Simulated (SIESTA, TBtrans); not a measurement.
# Transport through 5 layers of LiF(001) between Fe(100) leads (relaxed at zero bias, lead layers held), part 2 of 5

Aim: how much does the transmission of 5 layers of LiF(001) between Fe(100) leads (relaxed at zero bias, lead layers held) hang on the level of theory, and what does each level cost? The current runs along the third cell vector; the first and last atoms are layers of the leads.

SIESTA 5.4.2 and TBtrans 5.4.2; PBE, numerical atomic orbitals (DZP), PseudoDojo norm-conserving files converted to PSML; other levels are named step by step (the session's first sound run).

So far. Step 2 (Relaxation with the leads held): The path lists 3 of the run's 4 geometries; the energy of the last one is missing from the table. From the first geometry to the last the energy changes by -0.0714 eV.

## 3. Bulk run of the lead

This step: PBE, numerical atomic orbitals (DZP), PseudoDojo norm-conserving files converted to PSML; periodic bulk run (SIESTA 5.4.2).

System of this step: principal layer of the lead. The cell holds 6 atoms: 6 Fe. Cell: a = 2.830 Å, b = 2.830 Å, c = 8.490 Å, α = 90.0°, β = 90.0°, γ = 90.0°. The structure's axis is c.

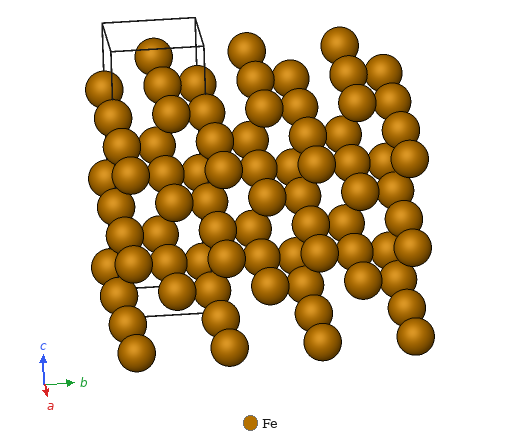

The cell of this step (iron orange). 3×3×1 cells are drawn. Some periodic images of atoms are drawn too.

The half-infinite leads enter through self-energies, which come from the Hamiltonian of one bulk principal layer. This run also gives the lead's Fermi level, to which the junction is matched.

ELEC.fdf

```
SystemLabel ELEC
NumberOfAtoms 6
NumberOfSpecies 3
%block ChemicalSpeciesLabel
  1 26 Fe
  2 9 F
  3 3 Li
%endblock ChemicalSpeciesLabel
LatticeConstant 1.0 Ang
%block LatticeVectors
  2.830000 0.000000 0.000000
  0.000000 2.830000 0.000000
  0.000000 0.000000 8.490000
%endblock LatticeVectors
AtomicCoordinatesFormat Ang
%block AtomicCoordinatesAndAtomicSpecies
  0.000000 0.000000 0.707500 1
  1.415000 1.415000 2.122500 1
  0.000000 0.000000 3.537500 1
  1.415000 1.415000 4.952500 1
  0.000000 0.000000 6.367500 1
  1.415000 1.415000 7.782500 1
%endblock AtomicCoordinatesAndAtomicSpecies
%block DM.InitSpin
  1 2.50
  2 2.50
  3 2.50
  4 2.50
  5 2.50
  6 2.50
%endblock DM.InitSpin
XC.Functional GGA
XC.Authors PBE
PAO.BasisSize DZP
PAO.EnergyShift 0.01 Ry
PAO.SplitNorm 0.15
Mesh.Cutoff 300 Ry
ElectronicTemperature 300 K
Spin polarized
MaxSCFIterations 200
SCF.MustConverge true
SCF.DM.Tolerance 0.0001
SCF.H.Tolerance 0.001 eV
SCF.Mixer.Method Pulay
SCF.Mixer.Weight 0.05
SCF.Mixer.History 10
WriteMullikenPop 1
PAO.Polarization.NonPerturbative true
%block kgrid.MonkhorstPack
  10 0 0 0.0
  0 10 0 0.0
  0 0 12 0.0
%endblock kgrid.MonkhorstPack
Diag.ParallelOverK true
TS.HS.Save true
TS.DE.Save true
```

Launch:

```sh
> OMP_NUM_THREADS=1 mpirun -n 4 siesta ELEC.fdf > periodic.lead.out
```

Output:

```text
[set-up: chosen lines alone; mixer, timer, moment and ruler lines and repeats of a warning are left out throughout]
                           *  WELCOME TO SIESTA  *
reinit: Reading from file ELEC.fdf
reinit: System Label: ELEC
Semicore shell(s) with  8 electrons included in the valence for Fe
Semicore shell(s) with  2 electrons included in the valence for Li
%block PAO.Basis                 # Define Basis set
# WARNING: This information might be incomplete!
Fe                    5                    # Species label, number of l-shells
 n=3   0   1                         # n, l, Nzeta
   2.379
   1.000
 n=4   0   2                         # n, l, Nzeta
   6.575      4.796
   1.000      1.000
 n=3   1   1                         # n, l, Nzeta
   2.635
   1.000
 n=4   1   1                         # n, l, Nzeta
   6.575
   1.000
 n=3   2   2                         # n, l, Nzeta
   4.098      2.575
   1.000      1.000
F                     3                    # Species label, number of l-shells
 n=2   0   2                         # n, l, Nzeta
   3.215      2.050
   1.000      1.000
 n=2   1   2                         # n, l, Nzeta
   3.929      2.489
   1.000      1.000
 n=3   2   1                         # n, l, Nzeta
   3.929
   1.000
Li                    3                    # Species label, number of l-shells
 n=1   0   1                         # n, l, Nzeta
   2.447
   1.000
 n=2   0   2                         # n, l, Nzeta
   8.986      6.783
   1.000      1.000
 n=2   1   1                         # n, l, Nzeta
   8.986
   1.000
%endblock PAO.Basis
siesta: System type = bulk
initatomlists: Number of atoms, orbitals, and projectors:      6   114   108
redata: Spin configuration                          = collinear
redata: Mesh Cutoff                                 =   300.0000 Ry
redata: Max. number of SCF Iter                     =      200
Total number of electrons:    96.000000
siesta: k-grid: Number of k-points = 660
Attempting to read DM from file... Failed...
InitMesh: MESH = 30 x 30 x 90 = 81000
InitMesh: Mesh cutoff (required, used) =   300.000   310.579 Ry
[...]
iscf     Eharris(eV)        E_KS(eV)     FreeEng(eV)     dDmax    Ef(eV) dHmax(eV)
   scf:    1   -20381.368298   -20440.048893   -20440.059982  0.475369 -2.209516 11.373366
   scf:    2   -20449.030951   -20444.652220   -20444.663832  0.043651 -2.574338  9.788418
   scf:    3   -20460.742463   -20457.815958   -20457.829180  0.236741 -4.831752  0.725207
   scf:    4   -20457.658562   -20457.832666   -20457.846517  0.024425 -4.557237  0.845384
   scf:    5   -20458.079377   -20457.949096   -20457.963092  0.040020 -4.646375  0.310153
   scf:    6   -20457.978146   -20457.968395   -20457.982692  0.007377 -4.706254  0.057477
   scf:    7   -20457.971244   -20457.969821   -20457.984120  0.006964 -4.715805  0.030368
   scf:    8   -20457.968798   -20457.969661   -20457.984009  0.001794 -4.732223  0.047892
   scf:    9   -20457.970149   -20457.970004   -20457.984333  0.000801 -4.723089  0.004261
   scf:   10   -20457.970005   -20457.970004   -20457.984333  0.000055 -4.722985  0.003938
   scf:   11   -20457.969986   -20457.969996   -20457.984327  0.000164 -4.723678  0.007898
   scf:   12   -20457.970039   -20457.970021   -20457.984336  0.000212 -4.721644  0.001586
   scf:   13   -20457.970009   -20457.970016   -20457.984332  0.000209 -4.723428  0.004459
   scf:   14   -20457.970027   -20457.970022   -20457.984336  0.000182 -4.722310  0.000345
   scf:   15   -20457.970022   -20457.970022   -20457.984336  0.000004 -4.722329  0.000366
SCF Convergence by DM+H criterion
max |DM_out - DM_in|         :     0.0000037470
max |H_out - H_in|      (eV) :     0.0003657904
SCF cycle converged after 15 iterations
[...]
siesta: E_KS(eV) =           -20457.9700
[...]
Max    0.000000    constrained
[...]
siesta: Final energy (eV):
siesta:  Band Struct. =   -3498.850355
siesta:       Kinetic =    9405.909845
siesta:       Hartree =    4999.232672
siesta:         Edftu =       0.000000
siesta:       Eso     =       0.000000
siesta:    Ext. field =       0.000000
siesta:         Exch. =   -2746.903527
siesta:         Corr. =    -157.600973
siesta:     Bulk bias =       0.000000
siesta:   Exch.-corr. =   -2904.504501
siesta:  Ion-electron =  -19987.066088
siesta:       Ion-ion =  -11971.541950
siesta:       Ekinion =       0.000000
siesta: D3 dispersion =       0.000000
siesta:         Total =  -20457.970022
siesta:         Fermi =      -4.722329
[...]
WARNING: BASIS_ENTHALPY and BASIS_HARRIS_ENTHALPY files are deprecated. They will be removed in future releases.
[...]
Mulliken Atomic Populations:
Atom #   charge [q] valence [e]      Sz [e]  Species
     1     0.000000   16.000000    2.231032  Fe
     2    -0.000000   16.000000    2.231032  Fe
     3     0.000000   16.000000    2.231032  Fe
     4    -0.000000   16.000000    2.231032  Fe
     5     0.000000   16.000000    2.231032  Fe
     6    -0.000000   16.000000    2.231032  Fe
-------------------------------------------
 Total     0.000000               13.386195
[...]
Job completed
Job completed
```

Elapsed: 56 s, on 4 MPI ranks of Arm Neoverse V2, shared host; peak memory 0.77 GiB.

Numbers from this step:

* free energy: -20457.9843 eV
* Fermi energy: -4.722 eV
* orbitals: 114
* largest coupling past the next principal layer: 0 eV

Mulliken moment by atom:

| atom | Mulliken moment (μB) |
| --- | --- |
| Fe1 | 2.23 |
| Fe2 | 2.23 |
| Fe3 | 2.23 |
| Fe4 | 2.23 |
| Fe5 | 2.23 |
| Fe6 | 2.23 |

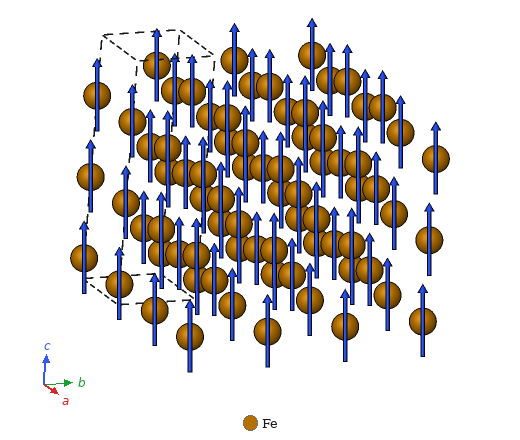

Mulliken moment as arrows, the longest 2.23 μB. Up and down stand for the sign. Arrows give size and sign along the axis of quantisation, drawn up and down the page. 3×3×1 cells are drawn. Some periodic images of atoms are drawn too.

SIESTA lists orbital radii in bohr. The longest on the lead's atoms, 6.58 bohr, is 3.48 Å, so two such orbitals overlap up to 6.96 Å; the nearest atoms of layers two apart are 10.11 Å apart. The projectors of the pseudopotentials let the Hamiltonian reach a little farther than the overlap.

The open system couples each principal layer to its neighbours alone. The stored Hamiltonian has no element past the next layer.

(Continued in part 3 of 5.)

[Logs are printed without paths, hosts, clocks, repeated set-up lines and the standing remarks that a program may print on its own settings, such as how far it seeks lower states.]

[Hosts, paths, dates, database ids (printed as entryN), source tags and the programs' standing remarks are cut or masked in the printed files.]

[The hand estimate by Mott's formula is printed only where it lies within 25 % of the full integral.]
